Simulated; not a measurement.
# Neighbours in PbO, shell by shell

PbO (space group Pm3̄m, No. 221), with a = 3.159 Å. The picture shows the structure after relaxing cell and atoms with PBEsol.

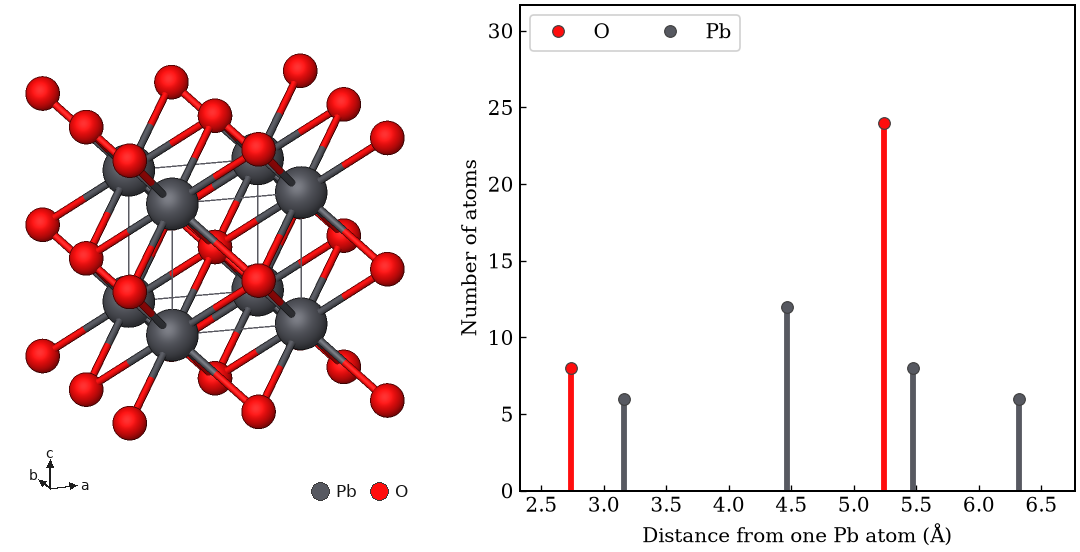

Counting outward from one Pb, the atoms come in shells: 8 O at 2.74 Å, 6 Pb at 3.16 Å, 12 Pb at 4.47 Å and 24 O at 5.24 Å. These are the distances at which a pair distribution function of the crystal peaks. The nearest other Pb atoms lie 3.16 Å away, 1.15 times as far as the first shell.

| distance (Å) | element | atoms |
| --- | --- | --- |
| 2.736 | O | 8 |
| 3.159 | Pb | 6 |
| 4.467 | Pb | 12 |
| 5.238 | O | 24 |
| 5.471 | Pb | 8 |
| 6.318 | Pb | 6 |

The structure was constructed for the calculation and doesn't come from an experiment.

Measured cost: 1.9 s on 2 threads of Intel Xeon Platinum 8581C at 2.10GHz (Emerald Rapids), shared host (cell relaxation, PBEsol, PbO, 2 atoms, k-mesh 12×12×12, cutoff 420 eV).
